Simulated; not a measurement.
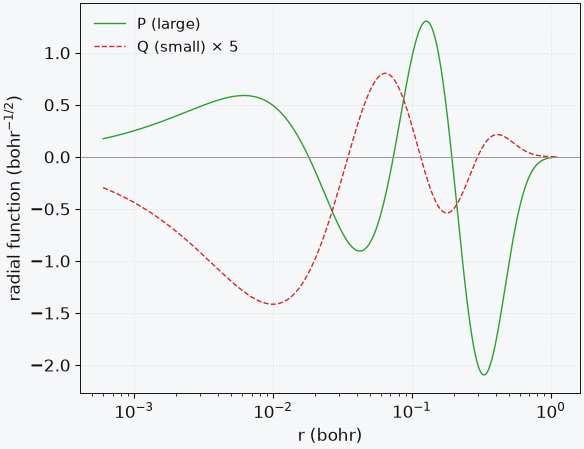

The polonium ion Po⁴⁸⁺ in the configuration [Kr]. Theory: Dirac Kohn-Sham, PBEsol, spin-unpolarised, spherical densities, finite nucleus (computed with the in-house radial solver).

The plot shows the large and small radial components of one occupied spinor.

> Which spinor (n, l, j) is it?

It is 4s1/2. The spinor has κ = −1: the large component has l = 0 and 3 radial nodes (r = 0.0180, 0.0734 and 0.194 bohr), the small one has l = 1. The small component carries 0.36 % of the norm; ⟨r⟩ = 0.334 bohr and the eigenvalue is −3023 eV. The nodes of P give n − l − 1 and its extent picks the shell; Q has as many nodes as P for κ < 0 and one more for κ > 0.

Run time: the run behind this needed 0.09 s on one thread (processor not recorded).
